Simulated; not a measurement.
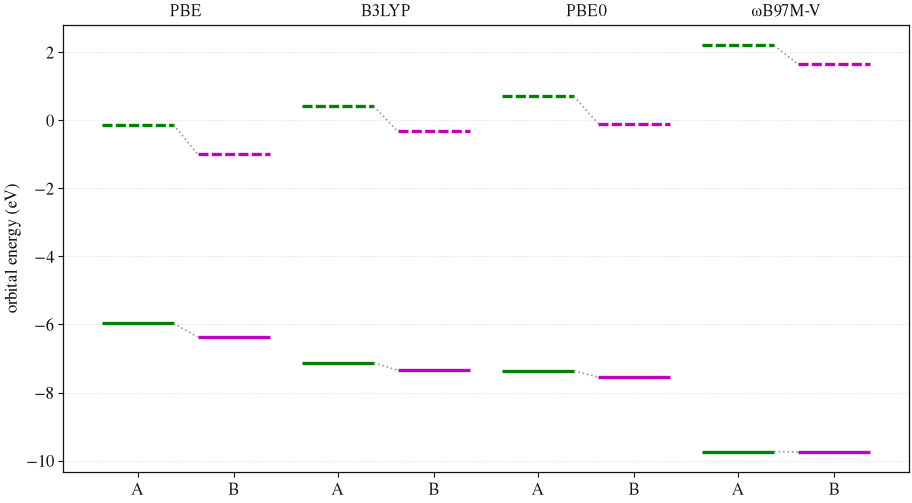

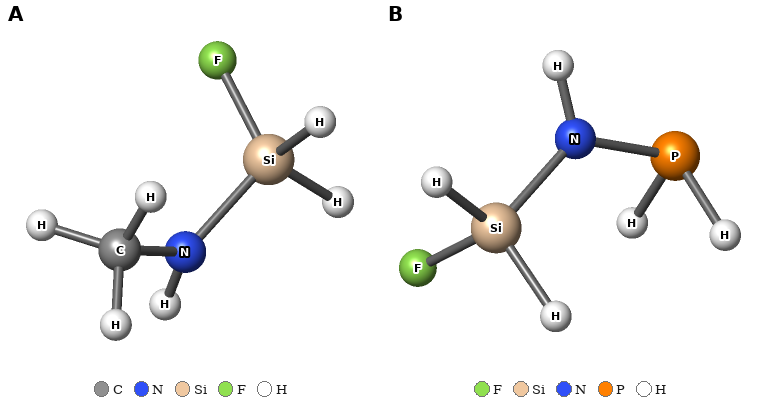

One change: A, CH₆FNSi (SMILES CN[SiH2]F), becomes B, SiPNH₅F (SMILES F[SiH2]NP). CH₃ on N is replaced by PH₂. HOMO (solid) and LUMO (dashed) computed in def2-TZVPP at PBE0-D4/def2-TZVP geometries, both minima by their frequencies, gas phase. Empty levels above zero depend strongly on the basis.

Question: What does the change do to HOMO and LUMO?

Answer: PBE: the HOMO falls by 0.40 eV, the LUMO falls by 0.87 eV, and the separation goes from 5.84 to 5.37 eV. B3LYP: the HOMO falls by 0.22 eV, the LUMO falls by 0.74 eV, and the separation goes from 7.54 to 7.01 eV. PBE0: the HOMO falls by 0.18 eV, the LUMO falls by 0.80 eV, and the separation goes from 8.07 to 7.45 eV. ωB97M-V: the HOMO falls by 0.02 eV, the LUMO falls by 0.56 eV, and the separation goes from 11.93 to 11.40 eV.

Question: Do the functionals agree on the effect?

Answer: They agree on the direction for both levels; the HOMO shift lies between −0.40 and −0.02 eV and the LUMO shift between −0.87 and −0.56 eV, while the separations themselves differ by up to 6.1 eV between functionals.

Caveats: one conformer of each flexible molecule.
